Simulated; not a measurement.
## Electronic structure of H5NOSi2 in real space

Input

```
crystal:
  periodic: [false, false, false]
  atoms:
    - { symbol: "N", position_ang: [-0.8457, 2.157, -0.8335] }
    - { symbol: Si, position_ang: [-0.9433, 1.1436, 0.4827] }
    - { symbol: O, position_ang: [0.0051, -0.0993, 0.004] }
    - { symbol: Si, position_ang: [0.6659, -1.5335, 0.6152] }
    - { symbol: H, position_ang: [0.0751, 2.4503, -1.0536] }
    - { symbol: H, position_ang: [-1.1976, 1.7179, -1.6806] }
    - { symbol: H, position_ang: [-0.5356, -2.4273, 0.9145] }
    - { symbol: H, position_ang: [1.519, -2.1745, -0.3827] }
    - { symbol: H, position_ang: [1.3456, -1.2804, 1.9169] }
basis:
  gaussian: { orbitals: "6-31G" }
hamiltonian:
  xc: pbe
  dispersion: d4
relax:
  f_tol: 0.02
  max_steps: 50
output:
  orbitals: {}
```

Launched as:

```sh
dft run input.yaml --threads 1 --pin off --max-ram 2048MiB --backend cpu --events-out ev --progress --plain --runs-dir out
```

The fields are those of the run's last geometry, not of the input's.

All numbers below come from RKS PBE-D4/6-31G.

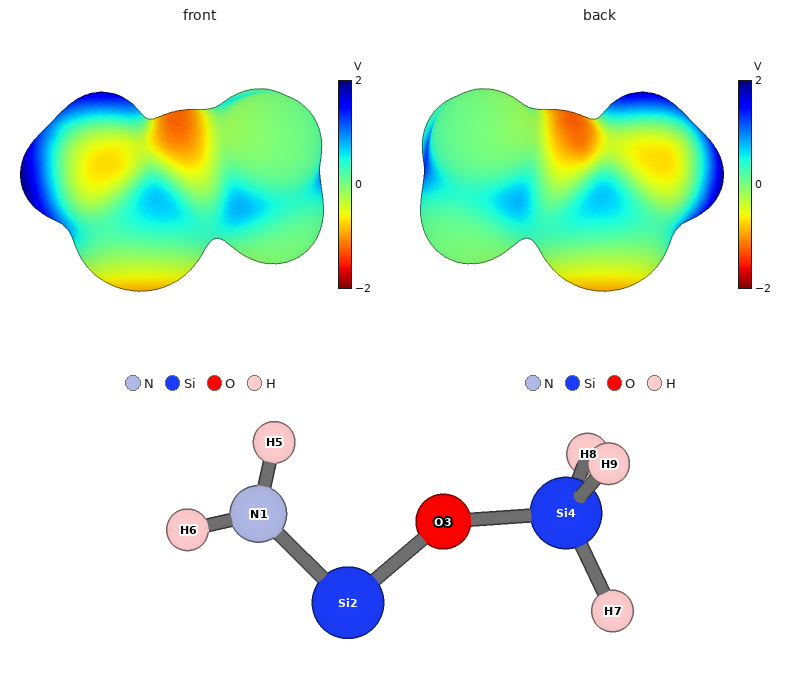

Figure 1. The molecular electrostatic potential painted on the density surface at 0.002 e/bohr³, seen from the front and from behind; the colour scale runs from red (negative) to blue (positive). The bare structure is drawn below in the same view.

Where is the surface potential most negative and most positive?

Answer. The most negative region (about −1.2 V, or −28 kcal/mol for a unit charge) lies over O3, the most positive (about +1.9 V, or +44 kcal/mol for a unit charge) over H6. O3 is a likely acceptor of a hydrogen bond.

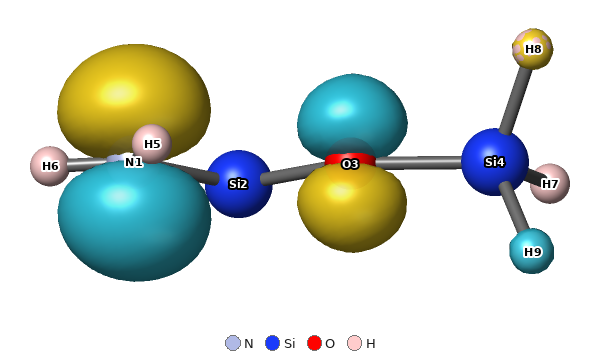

Figure 2. The HOMO−1 at ±0.15 Å⁻³ᐟ² (yellow and cyan are the two phases), seen from one side.

Describe this orbital and give its energy.

Answer. Its weight (Hirshfeld) is mainly on N1 (about 55 %) and O3 (about 20 %); largely a combination of lone pairs on N1 and O3. Its energy is −6.09 eV.

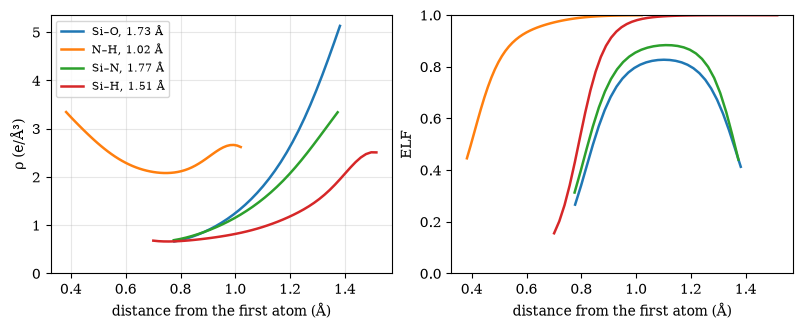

Figure 3. Total electron density and electron localisation function along straight lines between neighbouring atoms. The curves leave out the atomic cores.

What can be read from the curves?

Answer. Si–O (1.73 Å): ρ is about 0.81 e/Å³ halfway; the ELF peaks at about 0.85 between the atoms, as expected for a shared but strongly polarised pair.
N–H (1.02 Å): ρ is about 2.6 e/Å³ halfway; the ELF climbs to about 1 towards the hydrogen, as it does in any bond to H (an ordinary covalent bond to hydrogen).
Si–N (1.77 Å): ρ is about 0.86 e/Å³ halfway; the ELF peaks at about 0.90 between the atoms, as expected for a polar covalent bond.
Si–H (1.51 Å): ρ at the midpoint is about 0.66 e/Å³; the ELF climbs to about 1 towards the hydrogen.

Time and hardware: the PBE-D4/6-31G relaxation behind this (9 atoms in its input) took 69 s of wall time on one thread of Arm Neoverse N1, with a peak memory of 0.13 GiB. The host was shared with other jobs. The program was a development build.
